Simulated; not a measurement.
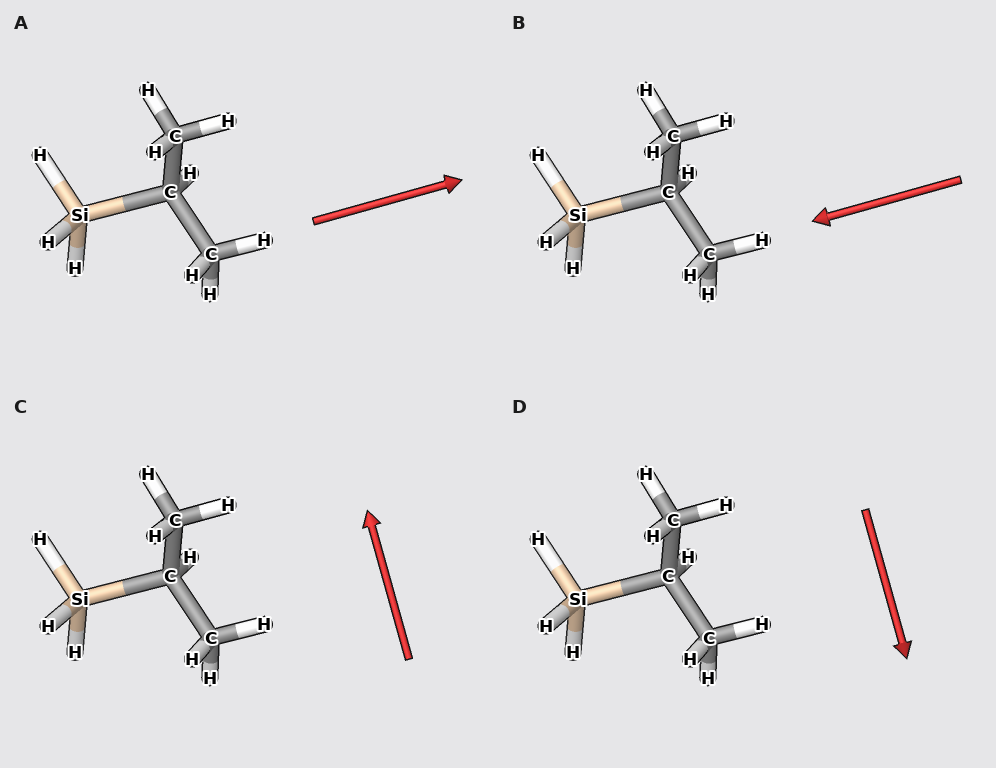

The same molecule four times, each with an arrow. Computed geometry: PBE0-D4/def2-TZVP optimisation. Method: RKS PBE0-D4/def2-TZVP.

> Which arrow points along the dipole moment, from the negative to the positive end?

A. The dipole moment is 0.90 D.

Run time: a run of the PBE0-D4/def2-TZVP vibrational analysis behind this (14 atoms in its input) took 3.1 min of wall time on 4 threads of Arm Neoverse V2. The host was shared, and the program was a development build.
